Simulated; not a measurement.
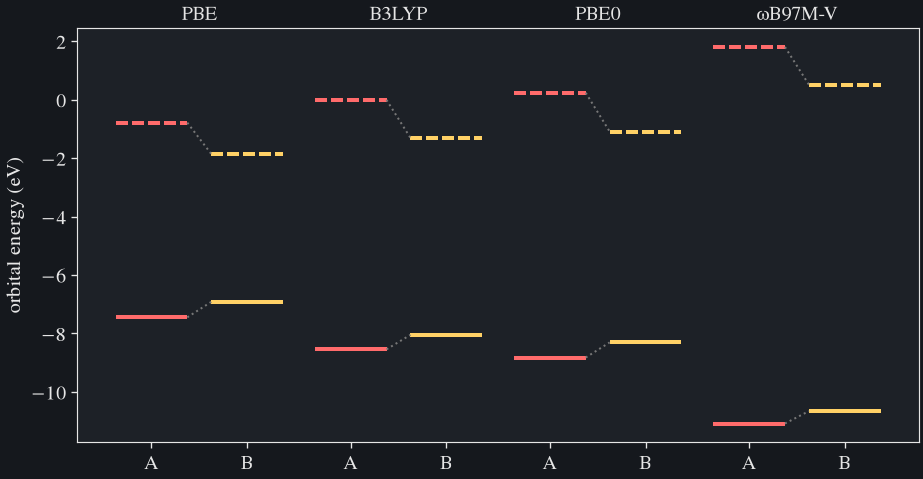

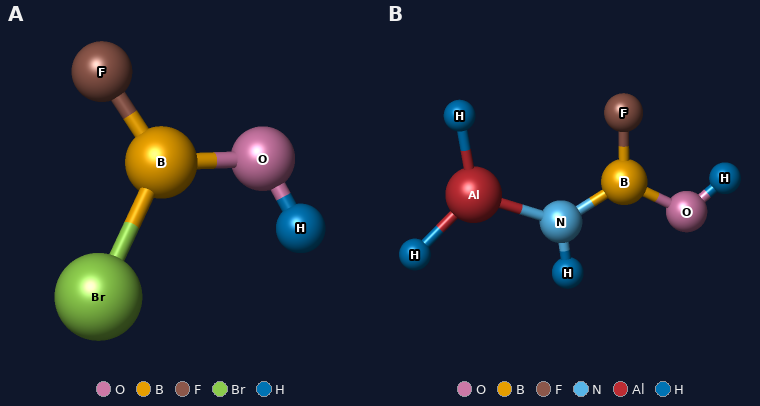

One change: A, BHOBrF (SMILES OB(F)Br), becomes B, AlBNH₄OF (SMILES OB(F)[NH][AlH2]). Br on B is replaced by AlNH₃ (bound through N). HOMO (solid) and LUMO (dashed) computed in def2-TZVPP at PBE0-D4/def2-TZVP geometries, both minima by their frequencies, gas phase. Empty levels above zero depend strongly on the basis.

Q: What does the change do to HOMO and LUMO?

A: PBE: the HOMO rises by 0.53 eV, the LUMO falls by 1.07 eV, and the separation goes from 6.66 to 5.06 eV. B3LYP: the HOMO rises by 0.50 eV, the LUMO falls by 1.30 eV, and the separation goes from 8.54 to 6.74 eV. PBE0: the HOMO rises by 0.52 eV, the LUMO falls by 1.33 eV, and the separation goes from 9.06 to 7.22 eV. ωB97M-V: the HOMO rises by 0.42 eV, the LUMO falls by 1.29 eV, and the separation goes from 12.89 to 11.17 eV.

Q: Do the functionals agree on the effect?

A: They agree on the direction for both levels; the HOMO shift lies between 0.42 and 0.53 eV and the LUMO shift between −1.33 and −1.07 eV, while the separations themselves differ by up to 6.2 eV between functionals.

Known limits of this run: one conformer of each flexible molecule.
